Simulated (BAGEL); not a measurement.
# doublet MgHOF+: levels of theory compared

We compute a comparison of 5 runs (UHF/STO-3G, UHF/3-21G, ROHF/6-31G*, UHF/6-31G*, ROHF/cc-pVTZ) of doublet MgHOF+. 

The calculation is run with BAGEL 1.2.2.

### Step 1. The system as given

The species is MgHOF+ (4 atoms), meant as a doublet with charge +1. As SMILES of the parent species, `[OH][Mg][F]`. The shape is that of a PBE0-D4/def2-TZVP optimisation. That shape belongs to the parent species and isn't relaxed for this state.

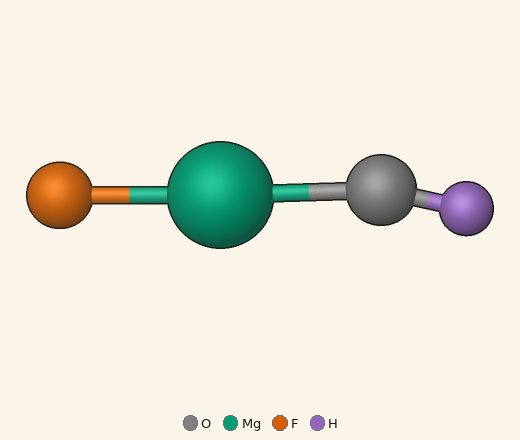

Viewed from a chosen angle; oxygen grey, magnesium teal, fluorine orange, hydrogen purple.

### Step 2. A single-point energy at UHF/STO-3G (density fitting with qzvpp-jkfit) (run 1)

calc.json reads:

```json
{ "bagel": [

{
  "title": "molecule",
  "basis": "sto-3g",
  "df_basis": "qzvpp-jkfit",
  "angstrom": "true",
  "geometry": [
    { "atom": "O", "xyz": [      -0.021800,       1.049600,      -0.217900 ] },
    { "atom": "Mg", "xyz": [      -0.028900,      -0.677200,       0.087200 ] },
    { "atom": "F", "xyz": [      -0.080700,      -2.405100,       0.364900 ] },
    { "atom": "H", "xyz": [       0.186900,       1.972400,      -0.254500 ] }
  ]
},

{
  "title": "uhf",
  "charge": 1,
  "nopen": 1
},

{
  "title": "print",
  "file": "orbitals.molden",
  "orbitals": "true"
}

]}
```

On the command line:

```bash
BAGEL_NUM_THREADS=1 BAGEL calc.json > calc.out
```

What it wrote:

```text
* using 1 threads per process

  ===============================================================
  ===============================================================

  *** Geometry ***

  { "atom" : "O", "xyz" : [     -0.041196,      1.983457,     -0.411771 ] },
  { "atom" : "Mg", "xyz" : [     -0.054613,     -1.279723,      0.164784 ] },
  { "atom" : "F", "xyz" : [     -0.152501,     -4.544980,      0.689561 ] },
  { "atom" : "H", "xyz" : [      0.353190,      3.727296,     -0.480935 ] },

  Number of auxiliary basis functions:      284

  Since a DF basis is specified, we compute 2- and 3-index integrals:
    o Being stored without compression. Storage requirement is 0.001 GB

  Number of basis functions:       20
  Number of electrons      :       30

    * METHOD: MOLECULE                             0.05

  *** Open-shell HF ***

  === Nuclear Repulsion ===
    80.4015546537

      * DIIS with orbital gradients will be used.

  === UHF iteration (sto-3g) ===
      0       -369.34420667          0.05009708           0.01
      1       -369.43727817          0.01400231           0.01
      2       -369.44372038          0.00406428           0.01
[... 11 lines of this table left out ...]
     14       -369.44447182          0.00000000           0.01
    * SCF iteration converged.

    * S^2 (UHF) is 0.7538

    * Permanent dipole moment:
           (   -0.254815,    -3.004406,     0.381192) a.u.

    * METHOD: UHF                                  0.12

    * METHOD: PRINT                                0.00

  ===============================================================
```

It took 0.42 s on 1 thread of AMD EPYC 7B13 (Zen 3), shared host; peak memory 0.081 GiB.

### Step 3. The energy at UHF/3-21G (density fitting with qzvpp-jkfit) (run 2)

input.json reads:

```json
{ "bagel": [

{
  "title": "molecule",
  "basis": "3-21g",
  "df_basis": "qzvpp-jkfit",
  "angstrom": "true",
  "geometry": [
    { "atom": "O", "xyz": [      -0.021800,       1.049600,      -0.217900 ] },
    { "atom": "Mg", "xyz": [      -0.028900,      -0.677200,       0.087200 ] },
    { "atom": "F", "xyz": [      -0.080700,      -2.405100,       0.364900 ] },
    { "atom": "H", "xyz": [       0.186900,       1.972400,      -0.254500 ] }
  ]
},

{
  "title": "uhf",
  "charge": 1,
  "nopen": 1
},

{
  "title": "print",
  "file": "orbitals.molden",
  "orbitals": "true"
}

]}
```

On the command line:

```bash
BAGEL_NUM_THREADS=1 BAGEL input.json > input.out
```

What it wrote:

```text
* using 1 threads per process

  ===============================================================
  ===============================================================

  *** Geometry ***

  { "atom" : "O", "xyz" : [     -0.041196,      1.983457,     -0.411771 ] },
  { "atom" : "Mg", "xyz" : [     -0.054613,     -1.279723,      0.164784 ] },
  { "atom" : "F", "xyz" : [     -0.152501,     -4.544980,      0.689561 ] },
  { "atom" : "H", "xyz" : [      0.353190,      3.727296,     -0.480935 ] },

  Number of auxiliary basis functions:      284

  Since a DF basis is specified, we compute 2- and 3-index integrals:
    o Being stored without compression. Storage requirement is 0.002 GB

  Number of basis functions:       33
  Number of electrons      :       30

    * METHOD: MOLECULE                             0.05

  *** Open-shell HF ***

  === Nuclear Repulsion ===
    80.4015546537

      * DIIS with orbital gradients will be used.

  === UHF iteration (3-21g) ===
      0       -372.04941746          0.07293324           0.01
      1       -372.13172850          0.04993815           0.01
      2       -372.15902502          0.03066255           0.01
[... 11 lines of this table left out ...]
     14       -372.17622276          0.00000001           0.01
    * SCF iteration converged.

    * S^2 (UHF) is 0.7531

    * Permanent dipole moment:
           (   -0.320634,    -3.692389,     0.463874) a.u.

    * METHOD: UHF                                  0.23

    * METHOD: PRINT                                0.00

  ===============================================================
```

Run time: 0.52 s. Hardware: 1 thread of AMD EPYC 7B13 (Zen 3), shared host; peak memory 0.081 GiB.

Runs 3 to 4 aren't shown in full; the table further down has their settings and results.

### Step 4. A single-point energy at ROHF/cc-pVTZ (density fitting with qzvpp-jkfit) (run 5)

calc.json: that of step 2 with these lines changed.

```diff
@@ -4,3 +4,3 @@
   "title": "molecule",
-  "basis": "sto-3g",
+  "basis": "cc-pvtz.json",
   "df_basis": "qzvpp-jkfit",
@@ -15,13 +15,5 @@
 
-{
-  "title": "uhf",
-  "charge": 1,
-  "nopen": 1
-},
+{ "title": "rohf", "charge": 1, "nopen": 1 },
 
-{
-  "title": "print",
-  "file": "orbitals.molden",
-  "orbitals": "true"
-}
+{ "title": "print", "file": "orbitals.molden", "orbitals": "true" }
```

The basis set cc-pVTZ is read from a file made from the Basis Set Exchange's data (not shown).

On the command line:

```bash
BAGEL_NUM_THREADS=1 BAGEL calc.json > calc.out
```

What it wrote:

```text
* using 1 threads per process

  ===============================================================
  ===============================================================

  *** Geometry ***

  { "atom" : "O", "xyz" : [     -0.041196,      1.983457,     -0.411771 ] },
  { "atom" : "Mg", "xyz" : [     -0.054613,     -1.279723,      0.164784 ] },
  { "atom" : "F", "xyz" : [     -0.152501,     -4.544980,      0.689561 ] },
  { "atom" : "H", "xyz" : [      0.353190,      3.727296,     -0.480935 ] },

  Number of auxiliary basis functions:      284

  Since a DF basis is specified, we compute 2- and 3-index integrals:
    o Being stored without compression. Storage requirement is 0.027 GB

  Number of basis functions:      108
  Number of electrons      :       30

    * METHOD: MOLECULE                             0.12

  *** Open-shell HF ***

  === Nuclear Repulsion ===
    80.4015546537

      * DIIS with orbital gradients will be used.

  === ROHF iteration (cc-pvtz.json) ===
      0       -374.09072717          0.03867320           0.07
      1       -374.19933236          0.03071562           0.07
      2       -374.26235390          0.01952393           0.07
      3       -374.32299776          0.00094248           0.07
      4       -374.32314445          0.00026109           0.07
      5       -374.32315472          0.00007399           0.07
      6       -374.32315641          0.00001162           0.07
      7       -374.32315637          0.00000311           0.07
      8       -374.32315636          0.00000070           0.07
      9       -374.32315636          0.00000022           0.07
     10       -374.32315636          0.00000006           0.07
     11       -374.32315636          0.00000002           0.07
     12       -374.32315636          0.00000001           0.07
    * SCF iteration converged.

    * S^2 (ROHF) is 0.7500

    * Permanent dipole moment:
           (   -0.271208,    -3.737520,     0.502461) a.u.

    * METHOD: ROHF                                 1.01

    * METHOD: PRINT                                0.04

  ===============================================================
```

It took 1.4 s on 1 thread of AMD EPYC 7B13 (Zen 3), shared host; peak memory 0.087 GiB.

### Step 5. Overview of the runs

```csv
run,level,energy (Eh),⟨S²⟩,wall time
1,UHF/STO-3G (density fitting with qzvpp-jkfit),-369.444472,0.754,0.42 s
2,UHF/3-21G (density fitting with qzvpp-jkfit),-372.176223,0.753,0.52 s
3,"ROHF/6-31G* (density fitting with qzvpp-jkfit, spherical functions)",-374.224307,0.750,0.63 s
4,"UHF/6-31G* (density fitting with qzvpp-jkfit, spherical functions)",-374.228261,0.755,0.64 s
5,ROHF/cc-pVTZ (density fitting with qzvpp-jkfit),-374.323156,0.750,1.4 s
```

### Step 6. Summary of results

| quantity | value |
| --- | --- |
| run 5: total energy | -374.32316 Eh |
| run 5: ⟨S²⟩ | 0.750 |

In words: In run 1 the basis is minimal, so the values are rough. All runs together took 3.6 s, the longest 1.4 s.
